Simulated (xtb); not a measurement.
## Energy and gradient calculation, with input and output: CH3Cl2Ge (charge +1)

The run: energy and gradient calculation of CH3Cl2Ge, charge +1. Method and program: GFN1-xTB (xtb 6.7.1).

The geometry is that of the parent species in another charge or spin state. The geometry comes from this level: GFN2-xTB.

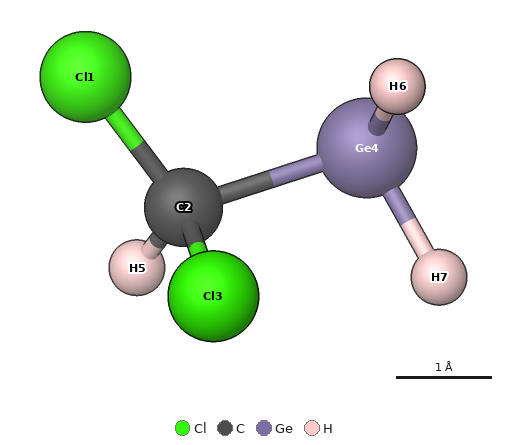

**Figure 1.** The structure as given in the input (ball-and-stick view, seen at a tilt; atoms are numbered from 1 in the order of the input). Sticks mark near contacts. Bond lengths as drawn: C–Cl 1.75 Å, C–Ge 2.07 Å, C–H 1.09 Å and Ge–H 1.56 to 1.57 Å.

### Results in brief

```tsv
quantity	value
outcome	converged
electrons treated	24
total energy	−13.365960 hartree
dispersion energy	−0.002840 hartree
basis functions	40
largest force	3.323 eV/Å
HOMO	−16.91 eV
LUMO	−15.40 eV
hardware	1 thread of AMD EPYC (Zen 5), 16 GiB of memory available, shared host
peak memory	0.071 GiB
```

### Input (coord)
```
$coord
     -1.795353201962     -2.708960194174      2.656784855873  cl
      0.173250091106     -1.565770375081      0.254262650068  c
      2.876503312383     -0.117616553997      1.495491460506  cl
     -1.436361930067      1.549972264679     -1.462345664280  ge
      0.744797757499     -3.136945366879     -0.937436438643  h
     -1.497551261982      3.350276549088      0.866836270627  h
      0.934734130285      2.629043676363     -2.873612031412  h
$end
```

Command:
```bash
xtb coord --json --grad --gfn 1 --chrg 1 --parallel 1 > coord.out 2> xtb.err
```

### What the program printed
```
* xtb version 6.7.1
   ID    Z sym.   atoms
    1   17 cl     1, 3
    2    6 c      2
    3   32 ge     4
    4    1 h      5-7

           -------------------------------------------------
          |                Calculation Setup                |
           -------------------------------------------------

          program call               : xtb coord --json --grad --gfn 1 --chrg 1 --parallel 1
          coordinate file            : coord
          omp threads                :                     1

molecular fragmentation (1/2 indicates fragments):
1111112
# atoms in fragment 1/2:     6     1
 fragment masses (1/2) :      157.56        1.01
CMA distance (Bohr)    :   4.344
constraining FC (au)   :  0.0500

           -------------------------------------------------
          |                 G F N 1 - x T B                 |
           -------------------------------------------------

      * Hamiltonian:
        H0-scaling (s, p, d)           1.850000    2.250000    2.000000
        zeta-weighting                 0.000000
      * Dispersion:
        s8                             2.400000
        a1                             0.630000
        a2                             5.000000
        s9                             0.000000
      * Repulsion:
        kExp                           1.500000
        rExp                           1.000000
      * Coulomb:
        alpha                          2.000000
        third order                    atomic
        anisotropic                    false
      * Halogen bond correction:
        rad-scale                      1.300000
        damping                        0.440000

          ...................................................
          :                      SETUP                      :
          :.................................................:
          :  # basis functions                  40          :
          :  # atomic orbitals                  37          :
          :  # shells                           17          :
          :  # electrons                        24          :
          :  # halogen bonds                     0          :
          :  max. iterations                   250          :
          :  Hamiltonian                  GFN1-xTB          :
          :  restarted?                      false          :
          :  GBSA solvation                  false          :
          :  PC potential                    false          :
          :  electronic temp.          300.0000000     K    :
          :  accuracy                    1.0000000          :
          :  -> integral cutoff          0.2500000E+02      :
          :  -> integral neglect         0.1000000E-07      :
          :  -> SCF convergence          0.1000000E-05 Eh   :
          :  -> wf. convergence          0.2000000E-04 e    :
          :  Broyden damping             0.4000000          :
          :  net charge                          1          :
          :  unpaired electrons                  0          :
          ...................................................

 iter      E             dE          RMSdq      gap      omega  full diag
   1    -13.3306577 -0.133307E+02  0.496E+00    1.52       0.0  T
   2    -13.2803731  0.502846E-01  0.423E+00    2.13       1.0  T
   3    -13.3388471 -0.584740E-01  0.228E+00    1.37       1.0  T
   4    -13.3988518 -0.600046E-01  0.788E-01    1.63       1.0  T
   5    -13.4067497 -0.789795E-02  0.238E-01    1.51       1.0  T
   6    -13.4068806 -0.130898E-03  0.487E-02    1.50       1.0  T
   7    -13.4068840 -0.335012E-05  0.206E-02    1.51       1.8  T
   8    -13.4068842 -0.224164E-06  0.746E-03    1.51       5.1  T
   9    -13.4068846 -0.427572E-06  0.126E-03    1.51      30.1  T
  10    -13.4068846 -0.203170E-08  0.355E-04    1.51     106.3  T
  11    -13.4068846 -0.786233E-10  0.870E-05    1.51     434.3  T
  12    -13.4068846 -0.878817E-10  0.958E-06    1.51    3946.0  T

   *** convergence criteria satisfied after 12 iterations ***

         #    Occupation            Energy/Eh            Energy/eV
      -------------------------------------------------------------
         1        2.0000           -1.1396923             -31.0126
       ...           ...                  ...                  ...
         6        2.0000           -0.7372037             -20.0603
         7        2.0000           -0.7027241             -19.1221
         8        2.0000           -0.6624937             -18.0274
         9        2.0000           -0.6600963             -17.9621
        10        2.0000           -0.6528372             -17.7646
        11        2.0000           -0.6396168             -17.4049
        12        2.0000           -0.6213959             -16.9090 (HOMO)
        13                         -0.5660054             -15.4018 (LUMO)
        14                         -0.4389166             -11.9435
        15                         -0.4149253             -11.2907
        16                         -0.4106111             -11.1733
        17                         -0.4016878             -10.9305
       ...                                ...                  ...
        37                          0.2040715               5.5531
      -------------------------------------------------------------
                  HL-Gap            0.0553905 Eh            1.5073 eV
             Fermi-level           -0.5937006 Eh          -16.1554 eV

 SCC (total)                   0 d,  0 h,  0 min,  0.005 sec
 SCC setup                      ...        0 min,  0.000 sec (  0.998%)
 Dispersion                     ...        0 min,  0.000 sec (  0.440%)
 classical contributions        ...        0 min,  0.000 sec (  0.206%)
 integral evaluation            ...        0 min,  0.001 sec ( 24.044%)
 iterations                     ...        0 min,  0.002 sec ( 36.032%)
 molecular gradient             ...        0 min,  0.002 sec ( 37.127%)
 printout                       ...        0 min,  0.000 sec (  1.005%)

         :::::::::::::::::::::::::::::::::::::::::::::::::::::
         ::                     SUMMARY                     ::
         :::::::::::::::::::::::::::::::::::::::::::::::::::::
         :: total energy             -13.365959767009 Eh    ::
         :: gradient norm              0.076012502041 Eh/a0 ::
         :: HOMO-LUMO gap              1.507252195291 eV    ::
         ::.................................................::
         :: SCC energy               -13.406884623457 Eh    ::
         :: -> electrostatic           0.111048451379 Eh    ::
         :: repulsion energy           0.043764662327 Eh    ::
         :: dispersion energy         -0.002839805879 Eh    ::
         :: halogen bond corr.         0.000000000000 Eh    ::
         :: add. restraining           0.000000000000 Eh    ::
         :: total charge               1.000000000000 e     ::
         :::::::::::::::::::::::::::::::::::::::::::::::::::::

           -------------------------------------------------
          |                Property Printout                |
           -------------------------------------------------

    * Orbital Energies and Occupations

         #    Occupation            Energy/Eh            Energy/eV
      -------------------------------------------------------------
         1        2.0000           -1.1396923             -31.0126
         2        2.0000           -1.1171698             -30.3997
         3        2.0000           -0.8531880             -23.2164
         4        2.0000           -0.8215246             -22.3548
         5        2.0000           -0.7538200             -20.5125
         6        2.0000           -0.7372037             -20.0603
         7        2.0000           -0.7027241             -19.1221
         8        2.0000           -0.6624937             -18.0274
         9        2.0000           -0.6600963             -17.9621
        10        2.0000           -0.6528372             -17.7646
        11        2.0000           -0.6396168             -17.4049
        12        2.0000           -0.6213959             -16.9090 (HOMO)
        13                         -0.5660054             -15.4018 (LUMO)
        14                         -0.4389166             -11.9435
        15                         -0.4149253             -11.2907
        16                         -0.4106111             -11.1733
        17                         -0.4016878             -10.9305
        18                         -0.3826290             -10.4119
        19                         -0.3631042              -9.8806
        20                         -0.3052390              -8.3060
        21                         -0.2743237              -7.4647
        22                         -0.2718745              -7.3981
        23                         -0.2680443              -7.2939
       ...                                ...                  ...
        37                          0.2040715               5.5531
      -------------------------------------------------------------
                  HL-Gap            0.0553905 Eh            1.5073 eV
             Fermi-level           -0.5937006 Eh          -16.1554 eV

  Mulliken/CM5 charges         n(s)   n(p)   n(d)
     1cl    0.10925  0.10618   1.933  4.966 -0.009
     2c     0.07196  0.03024   1.151  2.777  0.000
     3cl    0.18366  0.18005   1.935  4.888 -0.007
     4ge    0.51515  0.39058   1.587  1.542  0.356
     5h     0.08959  0.14871   0.910  0.000  0.000
     6h     0.01623  0.07394   0.984  0.000  0.000
     7h     0.01416  0.07031   0.986  0.000  0.000

Wiberg/Mayer (AO) data.
largest (>0.10) Wiberg bond orders for each atom

 ---------------------------------------------------------------------------
     #   Z sym  total        # sym  WBO       # sym  WBO       # sym  WBO
 ---------------------------------------------------------------------------
     1  17 cl   1.425 --     2 c    1.029     4 ge   0.302
     2   6 c    3.906 --     1 cl   1.029     3 cl   1.021     5 h    0.966
                             4 ge   0.755
     3  17 cl   1.594 --     2 c    1.021     4 ge   0.474
     4  32 ge   3.260 --     6 h    0.859     7 h    0.853     2 c    0.755
                             3 cl   0.474     1 cl   0.302
     5   1 h    1.014 --     2 c    0.966
     6   1 h    1.001 --     4 ge   0.859
     7   1 h    1.001 --     4 ge   0.853
 ---------------------------------------------------------------------------

Topologies differ in total number of bonds
Writing topology from bond orders to xtbtopo.mol

 dipole moment from electron density (au)
     X       Y       Z
  -0.9483   0.0743  -0.9360  total (Debye):    3.392

           -------------------------------------------------
          | TOTAL ENERGY              -13.365959767009 Eh   |
          | GRADIENT NORM               0.076012502041 Eh/α |
          | HOMO-LUMO GAP               1.507252195291 eV   |
           -------------------------------------------------

------------------------------------------------------------------------
------------------------------------------------------------------------
 total:
 *  cpu-time:     0 d,  0 h,  0 min,  0.009 sec
 * ratio c/w:     1.000 speedup
 SCF:
 *  cpu-time:     0 d,  0 h,  0 min,  0.005 sec
 * ratio c/w:     1.000 speedup
```

### Standard error
```
normal termination of xtb
```

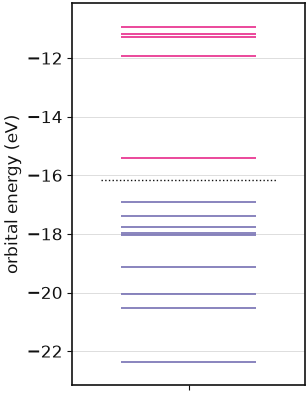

**Figure 2.** Orbital energies near the frontier; the dotted line parts filled from empty levels, and levels within 0.02 eV of each other stand side by side. Highest filled −16.91 eV, lowest empty −15.40 eV, 1.51 eV apart.
